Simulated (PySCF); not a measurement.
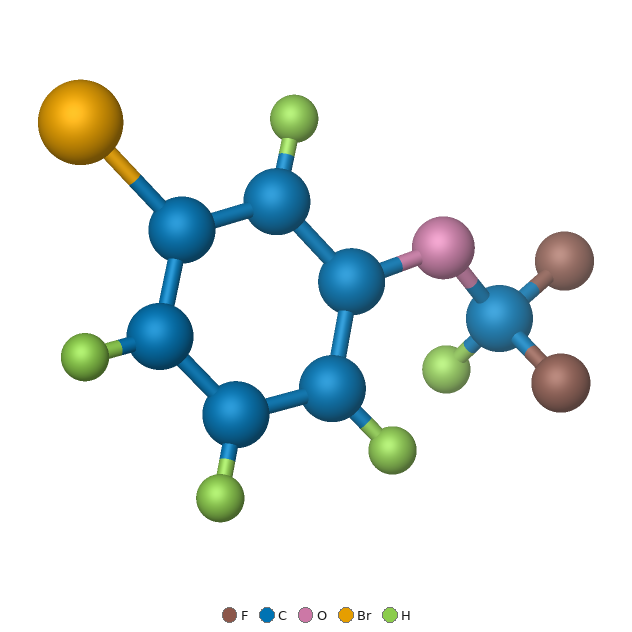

Rendered structure (ball-and-stick style).

The computed structure is the end point of a PBE0-D3(BJ)/def2-SVP optimisation. No frequency run is at hand to confirm it as a minimum.

> Give the formula.

C7H5BrF2O, 16 atoms: 7 carbon, 5 hydrogen, 1 bromine, 2 fluorine and 1 oxygen.

> What is its SMILES?

FC(F)Oc1cccc(Br)c1

> Give the symmetry (Schoenflies symbol).

C1.

> Describe its rings.

Independent rings (smallest set): 1 of 6 members, 1 of them aromatic.

The parts below concern this one geometry. Atoms keep their numbers from picture to picture.

## Geometry

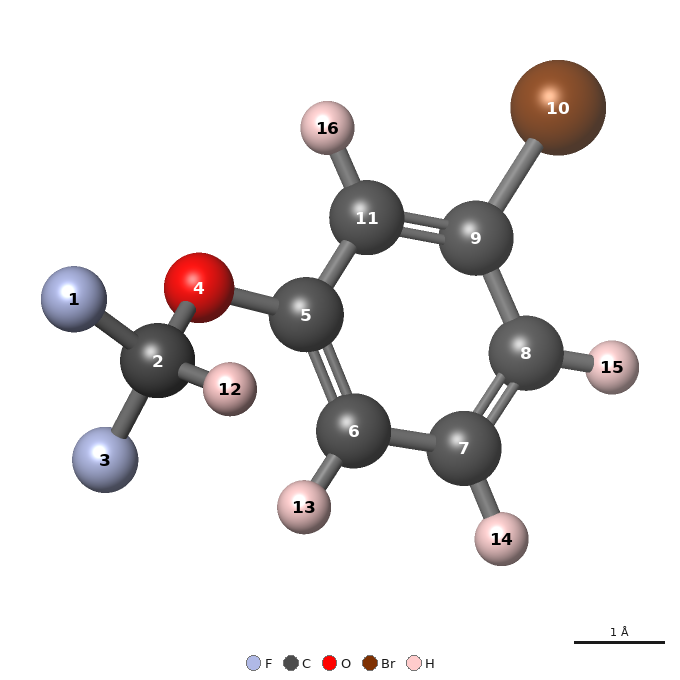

No frequency run is at hand to confirm it as a minimum.

Give these bond angles: F1–C2–O4, F1–C2–H12, C2–O4–C5, O4–C2–H12, O4–C5–C6, O4–C5–C11, C5–C6–H13, C5–C11–H16, C6–C5–C11, C7–C6–H13, C8–C9–Br10, C9–C8–H15.

| angle | degrees |
| --- | --- |
| F1–C2–O4 | 107.1 |
| F1–C2–H12 | 110.4 |
| C2–O4–C5 | 119.1 |
| O4–C2–H12 | 112.3 |
| O4–C5–C6 | 123.4 |
| O4–C5–C11 | 115.7 |
| C5–C6–H13 | 120.8 |
| C5–C11–H16 | 119.3 |
| C6–C5–C11 | 120.9 |
| C7–C6–H13 | 120.3 |
| C8–C9–Br10 | 119.4 |
| C9–C8–H15 | 120.3 |

## Ring current

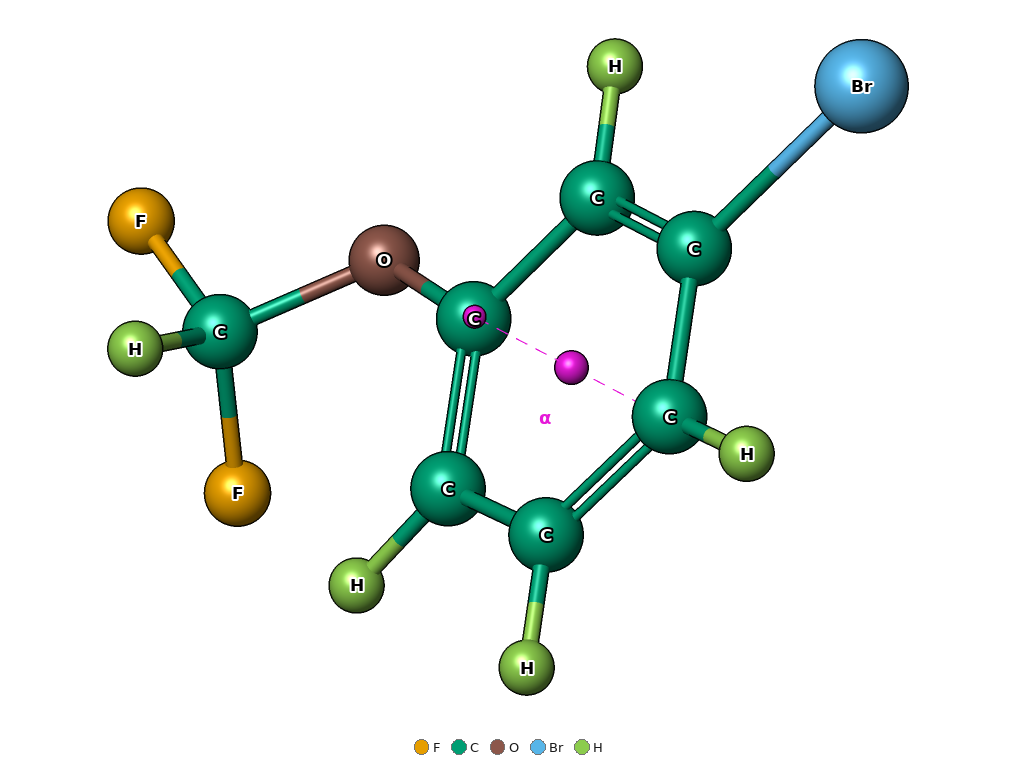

The small points mark where nucleus-independent chemical shifts (NICS) were computed: at the centre of each lettered ring and 1 Å above and below it. No frequency run is at hand to confirm it as a minimum. Level of theory: GIAO PBE0/pcSseg-1 NMR shielding, non-relativistic, IEF-PCM acetone (PySCF 2.14.0).

Give NICS(0), NICS(1) and the out-of-plane component NICS(1)zz for each ring (means of the two sides).

```
ring  members  NICS(0)  NICS(1)  NICS(1)zz
   α       C6     −9.8    −10.9      −25.9
```

Values in ppm.

> What do the values say about the ring currents?

Ring α: diatropic, as in an aromatic ring. NICS is one index among several.

## Quadrupole coupling

No frequency run is at hand to confirm it as a minimum. Electric field gradients from the ground-state density, PBE0/pcSseg-1 in acetone (IEF-PCM) (PySCF 2.14.0), non-relativistic apart from any core potentials.

Give the largest field-gradient component, the quadrupole coupling constant and the asymmetry for 17O at O4 (Q = −25.6 mb), 79Br at Br10 (Q = 313 mb), 2H at H12 (Q = 2.86 mb), 2H at H13 (Q = 2.86 mb).

```
atom  V_zz (a.u.)  e²qQ/h (MHz)     η
  O4        1.890        −11.37  0.69
Br10        7.732         568.7  0.07
 H12        0.246         0.165  0.02
 H13        0.300         0.201  0.10
```

## Electronic properties

No frequency run is at hand to confirm it as a minimum. Properties computed with PBE0/pcSseg-1 in chloroform (IEF-PCM) (PySCF 2.14.0).

Computed properties:

- dipole moment: 2.88 D
- HOMO energy (Kohn–Sham orbital): −7.23 eV
- LUMO energy (Kohn–Sham orbital): −0.84 eV
- HOMO–LUMO gap: 6.39 eV

## Charges

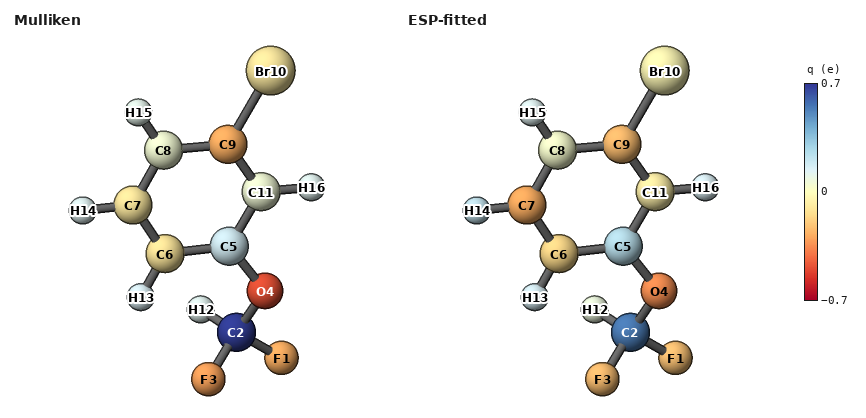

Atomic charges of one calculation by 2 schemes, on one colour scale. No frequency run is at hand to confirm it as a minimum. Level of theory: PBE0/pcSseg-1 in acetone (IEF-PCM) (PySCF 2.14.0).

> On which atom do the schemes disagree most?

On C7 (from −0.28 to −0.09 e).

List the charges (e), one line for each set of equivalent atoms.

| atom | Mulliken | ESP-fitted |
| --- | --- | --- |
| F1 | −0.27 | −0.21 |
| C2 | 0.68 | 0.53 |
| F3 | −0.30 | −0.23 |
| O4 | −0.48 | −0.34 |
| C5 | 0.17 | 0.24 |
| C6 | −0.10 | −0.15 |
| C7 | −0.09 | −0.28 |
| C8 | 0.05 | 0.03 |
| C9 | −0.27 | −0.23 |
| Br10 | −0.09 | −0.02 |
| C11 | 0.06 | −0.06 |
| H12 | 0.12 | 0.08 |
| H13 | 0.15 | 0.16 |
| H14 | 0.13 | 0.21 |
| H15 | 0.11 | 0.13 |
| H16 | 0.12 | 0.15 |

Mulliken values depend strongly on the basis set and can even reverse the polarity of a bond.

Wall time of the runs with 16 atoms in the input: PBE0/pcSseg-1 NMR shielding (2 runs), 1.9 to 2 min each; PBE0-D3(BJ)/def2-SVP geometry optimisation, 13 min. They ran on one thread (processor not recorded). The times give a sense of scale, and aren't a controlled comparison.
